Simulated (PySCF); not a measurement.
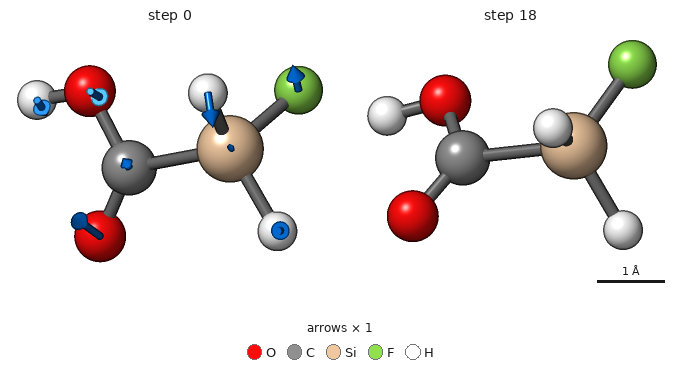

The structure of CH₃FO₂Si before (left) and after (right) a relaxation, at one scale. The blue arrows give the displacements, at their true length.

Style: ball-and-stick. Shown at a tilt.

The start comes from GFN2-xTB. Its atoms were then displaced at random by about 0.01 Å.

These are results of PySCF 2.14.0, density-fitted response routines, PBE0-D3(BJ)/def2-SVP geometry optimisation, gas phase, not measurements. 

Describe what moved and what it gained.

Answer. Over 18 geometry steps the energy falls by 0.166 eV. The largest move after the best rigid fit is that of an O atom, 1.02 Å. By element the largest moves are O 1.02 Å, H 0.59 Å, F 0.49 Å, C 0.21 Å, Si 0.08 Å. Some distances before and after: H–Si 1.452 → 1.484 Å, C–Si 1.882 → 1.914 Å, H–O 0.988 → 0.974 Å, F–Si 1.630 → 1.622 Å. Among the angles between lasting bonds that change: O–C–Si 128.8° → 118.8°, O–C–Si 110.2° → 117.5°, C–Si–F 106.1° → 112.1°. Among other motions, groups turn about C–Si by about 65°.

The PBE0-D3(BJ)/def2-SVP geometry optimisation behind this (8 atoms in its input) took 37 s on one thread of Arm Neoverse V2, with a peak memory of 0.38 GiB. The host was shared, so the time is rough.
